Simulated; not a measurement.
# CH5AlS: molecular dynamics

The plan is to follow the molecule's vibrations and see whether its bonds hold. The start is relaxed first. Runs: 120 steps of 2 fs under a Langevin thermostat at 1000 K; 150 steps of 0.5 fs under a Nosé-Hoover thermostat at 300 K. SMILES of the start: [CH3][AlH][SH].

Program: an electronic-structure code. Level of theory: RKS B3LYP-D4/def2-SVP. These are calculated values, not measurements.

## (1) The starting structure

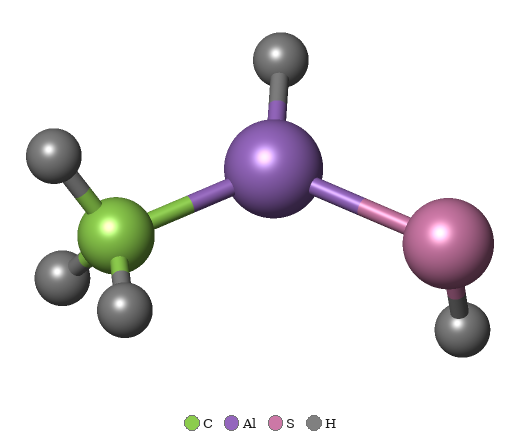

Start, viewed from a chosen angle; carbon green, aluminium purple, sulfur pink, hydrogen grey.

As a file:

```xyz
8

C    -0.6878    0.9308   -0.4191
Al    0.8014   -0.1651    0.1094
S     0.5023   -1.7408    1.6989
H    -0.4185    2.0522   -0.2464
H    -1.6286    0.6830    0.1425
H    -0.9434    0.8437   -1.5120
H     2.2542    0.0368   -0.5843
H     0.2125   -2.6977    0.7552
```

## (2) Preparing the start

File input.yaml:

```yaml
crystal:
  periodic: [false, false, false]
  atoms:
    - { symbol: C, position_ang: [-0.6878, 0.9308, -0.4191] }
    - { symbol: Al, position_ang: [0.8014, -0.1651, 0.1094] }
    - { symbol: S, position_ang: [0.5023, -1.7408, 1.6989] }
    - { symbol: H, position_ang: [-0.4185, 2.0522, -0.2464] }
    - { symbol: H, position_ang: [-1.6286, 0.683, 0.1425] }
    - { symbol: H, position_ang: [-0.9434, 0.8437, -1.512] }
    - { symbol: H, position_ang: [2.2542, 0.0368, -0.5843] }
    - { symbol: H, position_ang: [0.2125, -2.6977, 0.7552] }
basis:
  gaussian: { orbitals: def2-SVP }
hamiltonian:
  xc: b3lyp
  dispersion: d4
relax:
  f_tol: 0.02
  max_steps: 40
scf:
  lower_state_search: "off"
output:
  orbitals: {}
```

On the command line:

```sh
$ dft run input.yaml --threads 1 --pin off --max-ram 2048MiB --backend cpu --events-out ev --progress --plain --runs-dir out
```

What it wrote (excerpt; [...] marks lines left out):

```text
Warning: RAYON_NUM_THREADS=1 ignored (pool sized by the plan → 1); use --threads N
[...]
Functional definition: B3LYP
[...]
782 factors; integrals over basis functions are off by at most 4.3e-4 eV
[...]
mean field -18546.56822839 eV, -681.5738110780 hartree, gradient 3.5e-6 eV, S^2 0.000000; 0 other end points of the search recorded, 0 dependent functions left out
[...]
reference -18546.56846490 eV, -681.5738197695 hartree; 20, 20 occupied and 55, 55 virtual orbitals, 782 factors
relax step   1: F+E_penalty+E_count = -18546.78093956 eV  Δ(F+E_penalty+E_count) = +0.000e0 eV  max|allowed force component| = 1.537e0 eV/Å  Δτ_max = 0.0000 Å  (14 SCF iters, accepted)
[...]
relax step   3: F+E_penalty+E_count = -18546.88281588 eV  Δ(F+E_penalty+E_count) = -1.192e-2 eV  max|allowed force component| = 1.179e-1 eV/Å  Δτ_max = 0.0631 Å  (18 SCF iters, accepted)
[...]
relax step   5: F+E_penalty+E_count = -18546.94125559 eV  Δ(F+E_penalty+E_count) = -3.116e-2 eV  max|allowed force component| = 9.369e-1 eV/Å  Δτ_max = 0.1953 Å  (18 SCF iters, accepted)
[...]
relax step   7: F+E_penalty+E_count = -18547.11237867 eV  Δ(F+E_penalty+E_count) = -5.905e-2 eV  max|allowed force component| = 6.518e-1 eV/Å  Δτ_max = 0.1997 Å  (17 SCF iters, accepted)
[...]
relax step   9: F+E_penalty+E_count = -18547.18825457 eV  Δ(F+E_penalty+E_count) = -1.434e-2 eV  max|allowed force component| = 5.732e-2 eV/Å  Δτ_max = 0.1197 Å  (17 SCF iters, accepted)
[...]
relax step  10: F+E_penalty+E_count = -18547.18943189 eV  Δ(F+E_penalty+E_count) = -1.177e-3 eV  max|allowed force component| = 1.845e-2 eV/Å  Δτ_max = 0.0217 Å  (19 SCF iters, accepted)
Total energy: -18547.18967081 eV, -681.5966486658 hartree
Atom 0 at    -0.729861     1.071273    -0.421251 Å, force     0.008519     0.011536     0.018447 eV/Å
Atom 1 at     0.577454    -0.329507    -0.047307 Å, force    -0.005348    -0.009078    -0.014528 eV/Å
Atom 2 at     0.005525    -1.923459     1.354270 Å, force     0.000256    -0.003303     0.002810 eV/Å
Atom 3 at    -0.353408     2.053921    -0.084520 Å, force    -0.005405    -0.004108    -0.005726 eV/Å
Atom 4 at    -1.697913     0.894883     0.074692 Å, force     0.002484     0.000786    -0.002544 eV/Å
Atom 5 at    -0.913819     1.161551    -1.506024 Å, force    -0.002246    -0.000754    -0.005399 eV/Å
Atom 6 at     2.022928    -0.397080    -0.690514 Å, force     0.001851     0.006560     0.002355 eV/Å
Atom 7 at     1.181195    -2.588683     1.264853 Å, force    -0.000111    -0.001638     0.004584 eV/Å
Dipole moment:     0.088409     0.128076    -0.129256 e Å
Checks for a lower state left out: stability, starts, cluster_reference, orbital_swaps, neighbouring_geometries, increment
```

It took 14 s on 1 thread of Intel Xeon 6975P-C (Granite Rapids), shared host; peak memory 0.15 GiB.

Relaxation path:

```csv
step,energy from step 1 (eV),largest force component (eV/Å)
1,0.0000,1.5371
2,-0.0900,0.5997
3,-0.1019,0.1179
4,-0.1292,0.4146
5,-0.1603,0.9369
6,-0.2724,0.4500
7,-0.3314,0.6518
8,-0.3930,0.2223
9,-0.4073,0.0573
10,-0.4085,0.0184
```

Step 1 is the start.

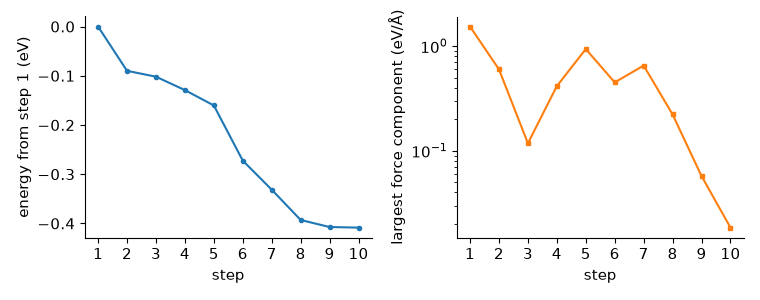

How energy and force went from step to step.

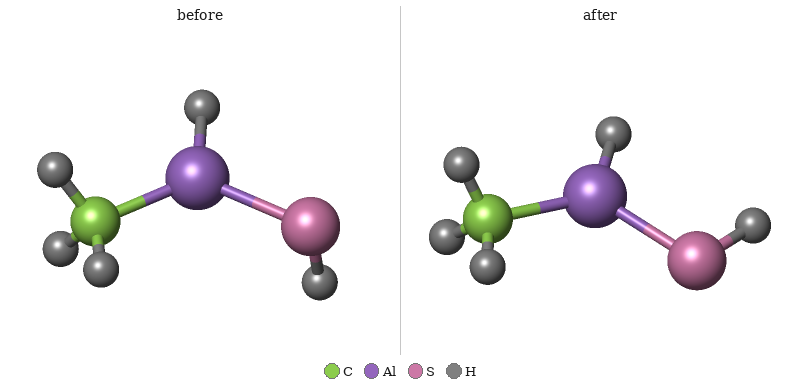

Before and after, at one scale.

After: Bond lengths: C1–Al2 1.952 Å, Al2–S3 2.198 Å, C1–H4 1.105 Å, C1–H5 1.102 Å, C1–H6 1.104 Å, Al2–H7 1.584 Å, S3–H8 1.354 Å. Angles: C1–Al2–S3 117.9°, C1–Al2–H7 124.3°, S3–Al2–H7 117.7°, Al2–C1–H4 110.6°, Al2–C1–H5 112.8°, Al2–C1–H6 111.0°, H4–C1–H5 107.7°, H4–C1–H6 106.5°, H5–C1–H6 108.0°, Al2–S3–H8 95.1°.

## (3) Run 1

120 steps of 2 fs under a Langevin thermostat at 1000 K, from the relaxed start.

File input.yaml:

```yaml
crystal:
  periodic: [false, false, false]
  atoms:
    - { symbol: C, position_ang: [-0.729861, 1.071273, -0.421251] }
    - { symbol: Al, position_ang: [0.577454, -0.329507, -0.047307] }
    - { symbol: S, position_ang: [0.005525, -1.923459, 1.35427] }
    - { symbol: H, position_ang: [-0.353408, 2.053921, -0.08452] }
    - { symbol: H, position_ang: [-1.697913, 0.894883, 0.074692] }
    - { symbol: H, position_ang: [-0.913819, 1.161551, -1.506024] }
    - { symbol: H, position_ang: [2.022928, -0.39708, -0.690514] }
    - { symbol: H, position_ang: [1.181195, -2.588683, 1.264853] }
basis:
  gaussian: { orbitals: def2-SVP }
hamiltonian:
  xc: b3lyp
  dispersion: d4
md:
  timestep: 2.0
  n_steps: 120
  ensemble: nvt_langevin
  temperature: 1000.0
  initial_velocities: maxwell_boltzmann
  seed: 410744
  friction: 0.01
scf:
  lower_state_search: "off"
```

On the command line:

```sh
$ dft run input.yaml --threads 1 --pin off --max-ram 2048MiB --backend cpu --events-out ev --progress --plain --runs-dir out
```

What it wrote (excerpt; [...] marks lines left out):

```text
Warning: RAYON_NUM_THREADS=1 ignored (pool sized by the plan → 1); use --threads N
[...]
[... 1 set-up line as earlier in the session ...]
[...]
782 factors; integrals over basis functions are off by at most 3.7e-4 eV
[...]
mean field -18546.97506438 eV, -681.5887620246 hartree, gradient 2.3e-6 eV, S^2 0.000000; 0 other end points of the search recorded, 0 dependent functions left out
[...]
reference -18546.97530334 eV, -681.5887708064 hartree; 20, 20 occupied and 55, 55 virtual orbitals, 782 factors
md step     0: t =     0.00 fs  T =   875.0 K  F+E_penalty+E_count = -18547.18943977 eV  E_kin = 0.904820 eV  (14 SCF iters)
[...]
md step    15: t =    30.00 fs  T =   641.7 K  F+E_penalty+E_count = -18546.85622305 eV  E_kin = 0.663575 eV  (18 SCF iters, 7 dispersion substeps)
[...]
md step    30: t =    60.00 fs  T =   384.2 K  F+E_penalty+E_count = -18546.75708122 eV  E_kin = 0.397296 eV  (18 SCF iters, 7 dispersion substeps)
[...]
md step    45: t =    90.00 fs  T =   664.1 K  F+E_penalty+E_count = -18546.89376521 eV  E_kin = 0.686782 eV  (17 SCF iters, 7 dispersion substeps)
[...]
md step    58: t =   116.00 fs  T =   413.9 K  F+E_penalty+E_count = -18546.85214655 eV  E_kin = 0.427984 eV  (18 SCF iters, 7 dispersion substeps)
md step    59: t =   118.00 fs  T =   478.3 K  F+E_penalty+E_count = -18546.79572974 eV  E_kin = 0.494638 eV  (18 SCF iters, 7 dispersion substeps)
```

## (4) More of the same log: dynamics from the start

Output, continued (excerpt; [...] marks lines left out):

```text
md step    60: t =   120.00 fs  T =   533.0 K  F+E_penalty+E_count = -18546.82642227 eV  E_kin = 0.551177 eV  (18 SCF iters, 7 dispersion substeps)
[...]
md step    75: t =   150.00 fs  T =   533.2 K  F+E_penalty+E_count = -18546.76644206 eV  E_kin = 0.551367 eV  (18 SCF iters, 7 dispersion substeps)
[...]
md step    90: t =   180.00 fs  T =   536.2 K  F+E_penalty+E_count = -18546.78413388 eV  E_kin = 0.554486 eV  (18 SCF iters, 7 dispersion substeps)
[...]
md step   105: t =   210.00 fs  T =   754.9 K  F+E_penalty+E_count = -18546.75239641 eV  E_kin = 0.780650 eV  (18 SCF iters, 7 dispersion substeps)
[...]
md step   119: t =   238.00 fs  T =   932.2 K  F+E_penalty+E_count = -18546.61240613 eV  E_kin = 0.963924 eV  (17 SCF iters, 7 dispersion substeps)
[...]
md step   120: t =   240.00 fs  T =   844.0 K  F+E_penalty+E_count = -18546.44481420 eV  E_kin = 0.872718 eV  (18 SCF iters, 7 dispersion substeps)
Total energy: -18546.44505554 eV, -681.5692845593 hartree
Atom 0 at    -0.776354     1.445523    -0.847135 Å, force    -0.369794     0.770378    -3.376382 eV/Å
Atom 1 at     0.238768    -0.207688    -0.968743 Å, force    -0.195137    -0.665195     0.264921 eV/Å
Atom 2 at     0.028433    -1.302920     0.938300 Å, force    -1.425047     1.219305     0.528287 eV/Å
Atom 3 at    -0.421944     2.514437    -0.897312 Å, force    -0.032050    -0.981066     0.152588 eV/Å
Atom 4 at    -1.378369     1.287369    -0.012841 Å, force    -0.967614    -0.035402     2.489740 eV/Å
Atom 5 at    -1.615347     1.362216    -1.646563 Å, force     1.272492     0.206501     0.479792 eV/Å
Atom 6 at     0.560921    -1.278037    -2.093729 Å, force     0.314147     0.515715    -0.350649 eV/Å
Atom 7 at     1.103412    -2.002077     1.119390 Å, force     1.403003    -1.030238    -0.188296 eV/Å
Dipole moment:     0.225614     0.240890    -0.218786 e Å
Checks for a lower state left out: stability, starts, cluster_reference, orbital_swaps, neighbouring_geometries, increment
```

It took 2.1 min on 1 thread of Intel Xeon 6975P-C (Granite Rapids), shared host; peak memory 0.24 GiB.

## (5) The trajectory

One step in 5; energies are changes from step 0:

```csv
time (fs),T (K),potential energy change (meV/atom)
0.0,875,0.0
10.0,438,45.5
20.0,296,68.4
30.0,642,41.7
40.0,716,28.4
50.0,401,53.9
60.0,384,54.0
70.0,439,57.3
80.0,457,56.5
90.0,664,37.0
100.0,308,67.8
110.0,581,23.1
120.0,533,45.4
130.0,336,69.6
140.0,549,39.0
150.0,533,52.9
160.0,828,43.5
170.0,377,82.9
180.0,536,50.7
190.0,639,50.9
200.0,694,69.7
210.0,755,54.6
220.0,964,58.7
230.0,915,76.4
240.0,844,93.1
```

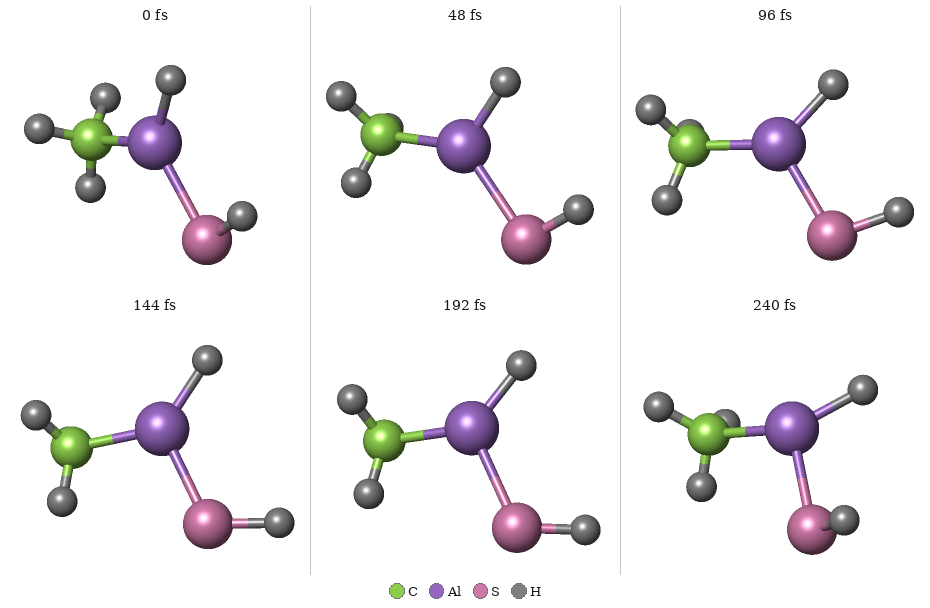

The system at six times, viewed from a free direction. Sticks join atoms within a bonding distance in each frame.

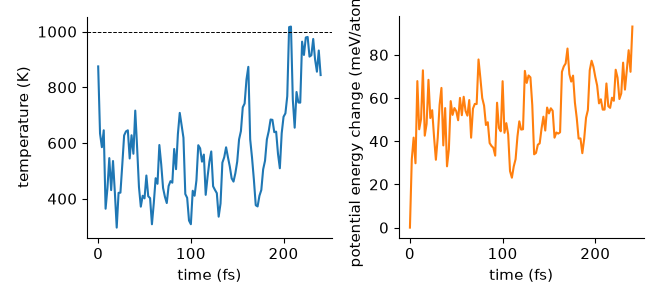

Traces against time; each panel has its own scale. The dashed line is the set temperature.

## (6) Frames from the trajectory

Positions (Å) and forces (eV/Å):

```xyz
8
time_fs=30.0 T=642 dE=0.3332
C    -0.644    1.261   -0.393    3.430   -0.647   -1.037
Al    0.407   -0.393   -0.078    0.406    0.780   -0.857
S    -0.007   -2.017    1.250    0.605   -1.258    0.015
H     0.117    2.084   -0.568   -0.800   -0.515    0.320
H    -1.356    1.506    0.331   -1.665    0.610    1.073
H    -0.987    0.987   -1.390   -0.832    0.219   -0.357
H     1.642   -0.768   -1.049   -0.248    0.254    0.131
H     0.993   -2.752    0.580   -0.897    0.557    0.713
8
time_fs=60.0 T=384 dE=0.4324
C    -0.519    1.386   -0.336    2.484   -1.548   -1.772
Al    0.427   -0.384   -0.264   -0.503   -1.103    0.107
S     0.057   -2.191    1.139   -0.239    1.165   -0.234
H     0.421    1.915   -0.689   -0.978    0.131   -0.004
H    -0.721    1.744    0.628   -0.994    0.853    1.612
H    -1.305    1.422   -1.112    0.073    0.196    0.417
H     1.498   -0.804   -1.378   -0.074    0.251    0.111
H     0.830   -3.094    0.508    0.232    0.054   -0.235
8
time_fs=90.0 T=664 dE=0.2957
C    -0.315    1.274   -0.154    2.368   -0.970   -3.025
Al    0.452   -0.509   -0.343   -0.013    0.201   -1.081
S     0.034   -2.123    1.015   -0.261   -0.224    0.833
H     0.486    1.991   -0.461   -0.644   -0.086    0.191
H    -0.632    1.413    0.801   -1.380    0.935    3.178
H    -1.109    1.242   -0.905   -0.366    0.362   -0.064
H     1.089   -0.915   -1.752    0.121    0.009    0.194
H     0.569   -3.080    0.245    0.176   -0.229   -0.226
8
time_fs=120.0 T=533 dE=0.3630
C    -0.286    1.274    0.047    1.431    0.394   -2.056
Al    0.437   -0.496   -0.553    0.247    1.339    0.906
S     0.037   -1.981    0.997    0.768   -0.979   -1.251
H     0.507    2.092    0.037   -0.673   -0.758   -0.230
H    -0.678    1.270    1.033   -0.738   -0.254    1.294
H    -1.071    1.562   -0.681   -0.006    0.272    0.264
H     1.565   -0.696   -1.676   -0.419   -0.154    0.042
H     0.797   -2.767    0.110   -0.609    0.141    1.031
8
time_fs=150.0 T=533 dE=0.4230
C    -0.331    1.287   -0.048   -0.180    2.892   -0.977
Al    0.446   -0.326   -0.603    0.434   -1.504   -0.765
S     0.147   -1.843    0.904   -0.485    0.217    1.464
H     0.273    2.271   -0.103   -0.689   -1.313   -0.202
H    -0.656    1.241    0.969   -0.259   -0.290    1.255
H    -1.295    1.472   -0.615    0.790   -0.113    0.166
H     1.074   -0.933   -1.914    0.072    0.405   -0.269
H     0.234   -3.102    0.481    0.317   -0.294   -0.672
8
time_fs=180.0 T=536 dE=0.4053
C    -0.408    1.496   -0.380   -0.663    1.230   -1.064
Al    0.419   -0.257   -0.817   -0.441    0.464    0.195
S     0.167   -1.747    0.856    0.124    0.546   -0.780
H     0.013    2.547   -0.466    0.145   -1.129   -0.284
H    -0.719    1.452    0.640   -0.051   -0.279    1.535
H    -1.440    1.613   -0.846    0.890   -0.375   -0.197
H     0.939   -0.721   -2.278   -0.083    0.035    0.499
H     0.103   -2.609   -0.180    0.078   -0.491    0.097
8
time_fs=210.0 T=755 dE=0.4370
C    -0.573    1.482   -0.593    0.631    2.146   -2.302
Al    0.329   -0.195   -0.867    0.363    0.368    0.843
S     0.061   -1.551    0.834    0.820   -1.269   -0.433
H     0.197    2.280   -0.970   -0.722   -1.215    0.396
H    -0.935    1.988    0.291   -0.414   -0.416    0.906
H    -1.361    1.633   -1.387    0.215   -0.211    0.513
H     1.481   -0.183   -1.941   -0.086   -0.396   -0.206
H     0.934   -2.603    0.474   -0.808    0.994    0.283
8
time_fs=240.0 T=844 dE=0.7446
C    -0.776    1.446   -0.847   -0.370    0.770   -3.376
Al    0.239   -0.208   -0.969   -0.195   -0.665    0.265
S     0.028   -1.303    0.938   -1.425    1.219    0.528
H    -0.422    2.514   -0.897   -0.032   -0.981    0.153
H    -1.378    1.287   -0.013   -0.968   -0.035    2.490
H    -1.615    1.362   -1.647    1.272    0.206    0.480
H     0.561   -1.278   -2.094    0.314    0.516   -0.351
H     1.103   -2.002    1.119    1.403   -1.030   -0.188
```

Reading of run 1. Against a set 1000 K the second half averages 658 K, going from 533 to 844 K over that half. A step of 2 fs is long for atoms as light as 1 u, and this run prints no conserved energy by which to check it. No bond forms or breaks.

## (7) Run 2

150 steps of 0.5 fs under a Nosé-Hoover thermostat at 300 K, from the relaxed start.

input.yaml: that of step 3 with these lines changed.

```diff
@@ -17,9 +17,8 @@
 md:
-  timestep: 2.0
-  n_steps: 120
-  ensemble: nvt_langevin
-  temperature: 1000.0
+  timestep: 0.5
+  n_steps: 150
+  ensemble: nvt_nose_hoover
+  temperature: 300.0
   initial_velocities: maxwell_boltzmann
-  seed: 410744
-  friction: 0.01
+  seed: 821184
 scf:
```

On the command line:

```sh
$ dft run input.yaml --threads 1 --pin off --max-ram 2048MiB --backend cpu --events-out ev --progress --plain --runs-dir out
```

What it wrote (excerpt; [...] marks lines left out):

```text
Warning: RAYON_NUM_THREADS=1 ignored (pool sized by the plan → 1); use --threads N
[...]
[... 1 set-up line as earlier in the session ...]
[...]
782 factors; integrals over basis functions are off by at most 3.7e-4 eV
[...]
mean field -18546.97506438 eV, -681.5887620246 hartree, gradient 2.3e-6 eV, S^2 0.000000; 0 other end points of the search recorded, 0 dependent functions left out
[...]
reference -18546.97530334 eV, -681.5887708064 hartree; 20, 20 occupied and 55, 55 virtual orbitals, 782 factors
md step     0: t =     0.00 fs  T =   300.0 K  F+E_penalty+E_count = -18547.18943977 eV  E_kin = 0.232668 eV  conserved = -18546.95677177 eV  (14 SCF iters)
[...]
md step    19: t =     9.50 fs  T =   143.4 K  F+E_penalty+E_count = -18547.06567124 eV  E_kin = 0.111225 eV  conserved = -18546.95481201 eV  (18 SCF iters, 3 dispersion substeps)
[...]
md step    38: t =    19.00 fs  T =    54.5 K  F+E_penalty+E_count = -18546.99443144 eV  E_kin = 0.042278 eV  conserved = -18546.95394884 eV  (13 SCF iters, 3 dispersion substeps)
[...]
md step    57: t =    28.50 fs  T =   134.2 K  F+E_penalty+E_count = -18547.05394959 eV  E_kin = 0.104102 eV  conserved = -18546.95461402 eV  (19 SCF iters, 3 dispersion substeps)
[...]
md step    74: t =    37.00 fs  T =   197.4 K  F+E_penalty+E_count = -18547.10078616 eV  E_kin = 0.153130 eV  conserved = -18546.95569563 eV  (19 SCF iters, 3 dispersion substeps)
md step    75: t =    37.50 fs  T =   228.2 K  F+E_penalty+E_count = -18547.12487823 eV  E_kin = 0.176972 eV  conserved = -18546.95625334 eV  (19 SCF iters, 3 dispersion substeps)
```

## (8) The output, continued: dynamics from the start

The log, continued (excerpt; [...] marks lines left out):

```text
md step    76: t =    38.00 fs  T =   236.2 K  F+E_penalty+E_count = -18547.13073054 eV  E_kin = 0.183214 eV  conserved = -18546.95620253 eV  (19 SCF iters, 3 dispersion substeps)
[...]
md step    94: t =    47.00 fs  T =    99.6 K  F+E_penalty+E_count = -18547.01731763 eV  E_kin = 0.077236 eV  conserved = -18546.95361977 eV  (13 SCF iters, 3 dispersion substeps)
[...]
md step   112: t =    56.00 fs  T =   184.2 K  F+E_penalty+E_count = -18547.07943790 eV  E_kin = 0.142889 eV  conserved = -18546.95574178 eV  (19 SCF iters, 3 dispersion substeps)
[...]
md step   130: t =    65.00 fs  T =   170.3 K  F+E_penalty+E_count = -18547.06065269 eV  E_kin = 0.132091 eV  conserved = -18546.95473732 eV  (19 SCF iters, 3 dispersion substeps)
[...]
Total energy: -18547.01079451 eV, -681.5900750829 hartree
Atom 0 at    -0.735219     1.051941    -0.404754 Å, force    -0.784786     0.356511    -1.894442 eV/Å
Atom 1 at     0.587401    -0.308142    -0.027751 Å, force    -0.349361    -0.232173     0.496288 eV/Å
Atom 2 at    -0.001949    -1.935035     1.331983 Å, force    -0.108745    -0.016130     0.038824 eV/Å
Atom 3 at    -0.190475     1.989702    -0.685006 Å, force    -0.264179    -0.242665     0.400093 eV/Å
Atom 4 at    -1.501383     1.278114     0.387923 Å, force     0.429570    -0.234553    -0.734134 eV/Å
Atom 5 at    -1.244422     0.783818    -1.447084 Å, force     0.532723     0.332436     2.026191 eV/Å
Atom 6 at     2.036911    -0.297981    -0.562384 Å, force     0.484785     0.004351    -0.266943 eV/Å
Atom 7 at     1.173644    -2.602396     1.353841 Å, force     0.059994     0.032223    -0.065877 eV/Å
Dipole moment:     0.112897     0.136856    -0.163738 e Å
Checks for a lower state left out: stability, starts, cluster_reference, orbital_swaps, neighbouring_geometries, increment
```

Wall time 2.6 min (1 thread of Intel Xeon 6975P-C (Granite Rapids), shared host); peak memory 0.24 GiB.

(Continued in part 2 of 2.)
